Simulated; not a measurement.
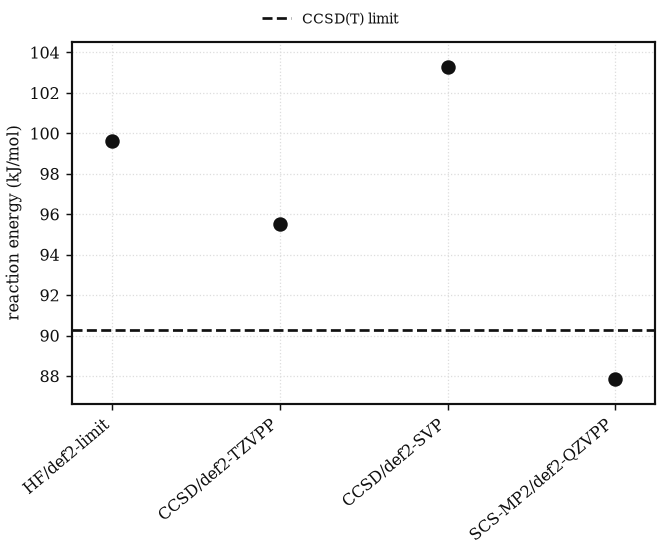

Electronic reaction energy of CH₃AlF₂Se (C[Se][Al]([F])[F]) + SiH₄Se ([SiH3][SeH]) → CH₆Se₂Si (C[Se][Se][SiH3]) + AlHF₂ ([F][AlH][F]) (SMILES in brackets) at several levels (functionals in def2-TZVPP unless a basis is named), isolated molecules at PBE0-D4 triple-zeta geometries, minima by their frequencies, no zero-point or thermal terms. The line is frozen-core CCSD(T) at the basis limit (MP2 extrapolated from triple and quadruple zeta, plus CCSD(T) less MP2 in a smaller set). The distance of CCSD/def2-TZVPP, CCSD/def2-SVP and SCS-MP2/def2-QZVPP to the limit includes basis error.

> Which level comes closest to the line (CCSD(T) limit), and which misses most?

Closest SCS-MP2/def2-QZVPP (87.8 kJ/mol), against 90.3 kJ/mol; farthest CCSD/def2-SVP (103.3 kJ/mol).

> Give the values.

```csv
level,kJ/mol,less CCSD(T) limit
HF/def2-limit,99.6,9.4
CCSD/def2-TZVPP,95.5,5.2
CCSD/def2-SVP,103.3,13.0
SCS-MP2/def2-QZVPP,87.8,−2.4
CCSD(T) limit,90.3,0.0
```

Caveats: no scalar relativity up to krypton; outer-core shells are correlated without core-valence functions, which makes the correlated values less sure; one conformer of each flexible molecule.
